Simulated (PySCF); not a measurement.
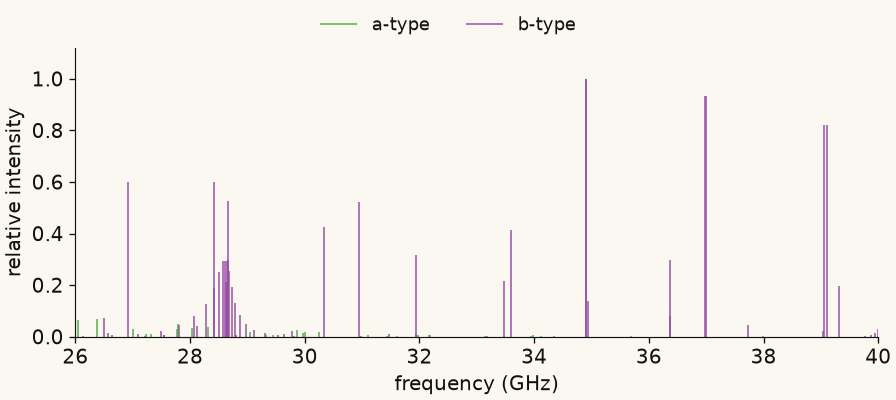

C₂H₅ClO₂Si, SMILES CC(=O)O[SiH2]Cl. Simulated rotational absorption lines between 26 and 40 GHz at 1.5 K: rigid rotor with the equilibrium constants and dipole of one optimised conformer (PBE0-D3(BJ)/def2-SVP, PySCF), commonest isotopes; no centrifugal distortion, hyperfine structure, internal rotation or nuclear-spin weights; lines within 1 MHz of each other are summed. Lines of different type are drawn apart.

### What are the rotational constants, and what kind of rotor is it?

Rotational constants A, B, C = 6.772, 1.114, 0.9742 GHz; Ray's κ = −0.95, a near-prolate asymmetric top.

### Assign the strongest lines, as J(Ka,Kc).

```csv
GHz,upper,lower,type,relative intensity
34.91,"3(3,0)","2(2,1)",b,1.00
34.90,"3(3,1)","2(2,0)",b,1.00
37.00,"4(3,1)","3(2,2)",b,0.93
36.99,"4(3,2)","3(2,1)",b,0.93
39.10,"5(3,2)","4(2,3)",b,0.82
39.06,"5(3,3)","4(2,2)",b,0.82
```

Note: coarse grid, loose stop and no frequency check, small forces are noise and the end may be a saddle.

Timing: the PBE0-D3(BJ)/def2-SVP geometry optimisation behind this (11 atoms in its input) took 45 s of wall time on one thread of Arm Neoverse V2, with a peak memory of 0.51 GiB. The host was shared with other jobs, which can slow a run.
